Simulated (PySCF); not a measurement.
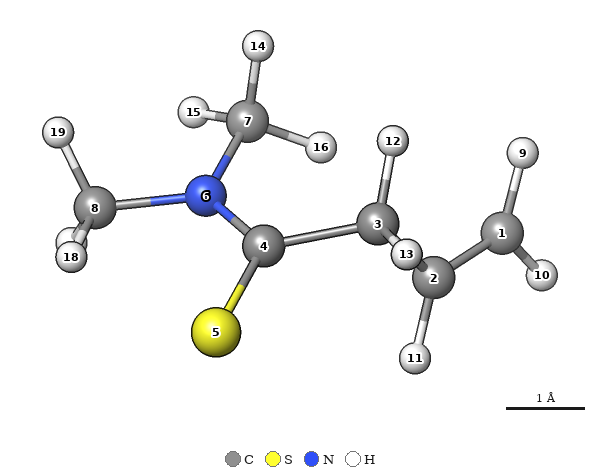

*The input geometry (ball-and-stick view, seen at a tilt; atoms are numbered from 1 in the order of the input).*

## Run report: C$_{6}$H$_{11}$NS, NMR shielding calculation

- system: C$_{6}$H$_{11}$NS, SMILES C=CCC(=S)N(C)C
- method: GIAO OPBE/pcSseg-1 NMR shielding, non-relativistic, gas phase (PySCF 2.14.0)

Some settings of this run were made unusual or wrong on purpose. The geometry comes from this level: GFN2-xTB. Figures and captions count atoms from 1; the log counts them from 0 in places.

Input
```
{"job": {"kind": "nmr", "xc": "OPBE", "basis": "pcSseg-1", "pop": true, "scf": {"level_shift": 0.9, "max_cycle": 80}}, "charge": 0, "multiplicity": 1}
C      2.577212     1.162118     0.480550
C      2.000116     0.120412    -0.089033
C      1.140812    -0.876516     0.633322
C     -0.138390    -1.149932    -0.115994
S     -0.254883    -2.530826    -1.011028
N     -1.124743    -0.247193    -0.042438
C     -1.019151     0.973766     0.723073
C     -2.408733    -0.479047    -0.657613
H      2.459715     1.374613     1.531827
H      3.205613     1.837826    -0.074037
H      2.140370    -0.081459    -1.142516
H      0.938017    -0.542027     1.653391
H      1.687853    -1.821694     0.681400
H     -1.210554     0.792897     1.785577
H     -1.761559     1.680005     0.355496
H     -0.032858     1.419722     0.608830
H     -2.588512     0.251327    -1.449425
H     -2.420782    -1.479166    -1.086582
H     -3.199348    -0.395577     0.090422
```

The first line tells a small driver script what to run in PySCF; the rest is the geometry in Å.

Hardware: 1 CPU thread, shared host.

Command:
```bash
OMP_NUM_THREADS=1 python <driver script> task.json out
```

What the program printed
```
final grid: 149080 points
cycle   1  E = -687.7058707048  dE =  9.373e-01  |g| = 8.546e-01  |ddm| = 3.720e+00
cycle   2  E = -687.9303180778  dE = -2.244e-01  |g| = 2.950e-01  |ddm| = 9.842e-01
cycle   3  E = -687.9526084132  dE = -2.229e-02  |g| = 1.244e-01  |ddm| = 3.383e-01
cycle   4  E = -687.9583988599  dE = -5.790e-03  |g| = 6.486e-02  |ddm| = 1.753e-01
cycle   5  E = -687.9603709196  dE = -1.972e-03  |g| = 3.773e-02  |ddm| = 1.065e-01
cycle   6  E = -687.9612093040  dE = -8.384e-04  |g| = 2.525e-02  |ddm| = 6.931e-02
cycle   7  E = -687.9616188324  dE = -4.095e-04  |g| = 1.810e-02  |ddm| = 4.760e-02
cycle   8  E = -687.9618265102  dE = -2.077e-04  |g| = 1.408e-02  |ddm| = 3.470e-02
cycle   9  E = -687.9619441837  dE = -1.177e-04  |g| = 1.170e-02  |ddm| = 2.538e-02
cycle  10  E = -687.9620208038  dE = -7.662e-05  |g| = 9.427e-03  |ddm| = 1.833e-02
cycle  11  E = -687.9620633291  dE = -4.253e-05  |g| = 8.577e-03  |ddm| = 1.393e-02
cycle  12  E = -687.9620921151  dE = -2.879e-05  |g| = 7.597e-03  |ddm| = 1.063e-02
cycle  13  E = -687.9621108677  dE = -1.875e-05  |g| = 6.790e-03  |ddm| = 8.286e-03
cycle  14  E = -687.9621246831  dE = -1.382e-05  |g| = 5.907e-03  |ddm| = 6.310e-03
cycle  15  E = -687.9621342655  dE = -9.582e-06  |g| = 5.133e-03  |ddm| = 4.958e-03
cycle  16  E = -687.9621407362  dE = -6.471e-06  |g| = 4.509e-03  |ddm| = 3.883e-03
cycle  17  E = -687.9621454055  dE = -4.669e-06  |g| = 4.005e-03  |ddm| = 3.114e-03
cycle  18  E = -687.9621487045  dE = -3.299e-06  |g| = 3.567e-03  |ddm| = 2.526e-03
cycle  19  E = -687.9621510165  dE = -2.312e-06  |g| = 3.176e-03  |ddm| = 2.062e-03
cycle  20  E = -687.9621528043  dE = -1.788e-06  |g| = 2.824e-03  |ddm| = 1.646e-03
cycle  21  E = -687.9621543821  dE = -1.578e-06  |g| = 2.330e-03  |ddm| = 1.389e-03
cycle  22  E = -687.9621554519  dE = -1.070e-06  |g| = 2.014e-03  |ddm| = 1.165e-03
cycle  23  E = -687.9621561812  dE = -7.293e-07  |g| = 1.776e-03  |ddm| = 9.588e-04
cycle  24  E = -687.9621567169  dE = -5.358e-07  |g| = 1.565e-03  |ddm| = 7.988e-04
cycle  25  E = -687.9621570958  dE = -3.789e-07  |g| = 1.385e-03  |ddm| = 6.620e-04
cycle  26  E = -687.9621573896  dE = -2.938e-07  |g| = 1.222e-03  |ddm| = 5.547e-04
cycle  27  E = -687.9621576180  dE = -2.283e-07  |g| = 1.077e-03  |ddm| = 4.689e-04
cycle  28  E = -687.9621577900  dE = -1.721e-07  |g| = 9.514e-04  |ddm| = 4.005e-04
cycle  29  E = -687.9621579221  dE = -1.320e-07  |g| = 8.352e-04  |ddm| = 3.410e-04
cycle  30  E = -687.9621580209  dE = -9.882e-08  |g| = 7.338e-04  |ddm| = 2.893e-04
cycle  31  E = -687.9621580990  dE = -7.813e-08  |g| = 6.443e-04  |ddm| = 2.526e-04
cycle  32  E = -687.9621581599  dE = -6.093e-08  |g| = 5.583e-04  |ddm| = 2.191e-04
cycle  33  E = -687.9621582050  dE = -4.502e-08  |g| = 4.864e-04  |ddm| = 1.901e-04
cycle  34  E = -687.9621582392  dE = -3.424e-08  |g| = 4.225e-04  |ddm| = 1.629e-04
cycle  35  E = -687.9621582653  dE = -2.612e-08  |g| = 3.660e-04  |ddm| = 1.420e-04
cycle  36  E = -687.9621582854  dE = -2.006e-08  |g| = 3.155e-04  |ddm| = 1.237e-04
cycle  37  E = -687.9621583001  dE = -1.476e-08  |g| = 2.737e-04  |ddm| = 1.072e-04
cycle  38  E = -687.9621583112  dE = -1.110e-08  |g| = 2.370e-04  |ddm| = 9.272e-05
cycle  39  E = -687.9621583194  dE = -8.206e-09  |g| = 2.059e-04  |ddm| = 8.007e-05
cycle  40  E = -687.9621583256  dE = -6.210e-09  |g| = 1.792e-04  |ddm| = 6.953e-05
cycle  41  E = -687.9621583303  dE = -4.644e-09  |g| = 1.561e-04  |ddm| = 6.007e-05
cycle  42  E = -687.9621583338  dE = -3.469e-09  |g| = 1.364e-04  |ddm| = 5.201e-05
cycle  43  E = -687.9621583364  dE = -2.666e-09  |g| = 1.189e-04  |ddm| = 4.518e-05
cycle  44  E = -687.9621583384  dE = -2.008e-09  |g| = 1.036e-04  |ddm| = 3.918e-05
cycle  45  E = -687.9621583400  dE = -1.527e-09  |g| = 9.040e-05  |ddm| = 3.417e-05
cycle  46  E = -687.9621583411  dE = -1.170e-09  |g| = 7.874e-05  |ddm| = 2.979e-05
cycle  47  E = -687.9621583420  dE = -8.795e-10  |g| = 6.845e-05  |ddm| = 2.584e-05
cycle  48  E = -687.9621583427  dE = -6.671e-10  |g| = 5.957e-05  |ddm| = 2.255e-05
cycle  49  E = -687.9621583432  dE = -5.105e-10  |g| = 5.180e-05  |ddm| = 1.973e-05
cycle  50  E = -687.9621583436  dE = -3.927e-10  |g| = 4.490e-05  |ddm| = 1.723e-05
cycle  51  E = -687.9621583439  dE = -2.933e-10  |g| = 3.891e-05  |ddm| = 1.505e-05
cycle  52  E = -687.9621583441  dE = -2.233e-10  |g| = 3.367e-05  |ddm| = 1.314e-05
cycle  53  E = -687.9621583443  dE = -1.685e-10  |g| = 2.911e-05  |ddm| = 1.149e-05
level shift removed, Fock matrix diagonalised once more
converged SCF energy = -687.9621583443

GIAO shielding tensors (ppm)
atom      isotropic    diamagn.    paramagn.     s11        s22        s33       span
  0 C       69.788     253.621    -183.833    -32.944     82.498    159.809    192.754
  1 C       48.486     255.938    -207.452    -60.283     51.227    154.514    214.797
  2 C      132.840     250.248    -117.407    111.771    132.613    154.137     42.366
  3 C        1.332     256.396    -255.064   -124.823     12.879    115.942    240.765
  4 S      186.909    1059.345    -872.436   -206.547    183.177    584.098    790.645
  5 N      109.841     332.231    -222.390    -15.484    171.042    173.966    189.450
  6 C      149.828     250.592    -100.765    131.448    134.638    183.396     51.948
  7 C      144.376     244.618    -100.242    124.287    127.198    181.644     57.357
  8 H       26.274      31.183      -4.910     22.367     26.201     30.254      7.887
  9 H       26.100      29.043      -2.943     23.001     25.553     29.745      6.745
 10 H       25.439      31.907      -6.467     22.223     25.185     28.910      6.688
 11 H       28.160      33.121      -4.961     25.581     27.857     31.042      5.461
 12 H       27.321      30.546      -3.226     22.473     28.952     30.537      8.064
 13 H       28.601      31.384      -2.783     25.290     26.011     34.503      9.213
 14 H       28.857      31.721      -2.863     23.848     28.325     34.399     10.550
 15 H       27.554      33.273      -5.719     21.546     28.356     32.760     11.214
 16 H       29.045      29.451      -0.405     24.689     27.126     35.321     10.633
 17 H       25.637      29.672      -4.035     18.926     28.303     29.682     10.756
 18 H       29.070      28.481       0.589     24.631     27.341     35.239     10.608
```

Outcome

```json
{"quantity": "outcome", "value": "converged"}
{"quantity": "total energy", "value": "−687.962158 hartree"}
{"quantity": "HOMO", "value": "−4.57 eV"}
{"quantity": "LUMO", "value": "−1.52 eV"}
{"quantity": "dipole moment", "value": "4.73 D"}
{"quantity": "isotropic shielding, C", "value": "1.3 to 149.8 ppm"}
{"quantity": "isotropic shielding, S", "value": "186.9 ppm"}
{"quantity": "isotropic shielding, N", "value": "109.8 ppm"}
{"quantity": "isotropic shielding, H", "value": "25.4 to 29.1 ppm"}
{"quantity": "wall time", "value": "3.9 min"}
{"quantity": "peak memory", "value": "0.78 GiB"}
```

Diagnosis

Some settings of this run were drawn to be unusual or wrong. It converged; results that depend on the unusual settings are not reference values.

Hardware: one thread of Arm Neoverse N1. The machine was shared with other jobs.
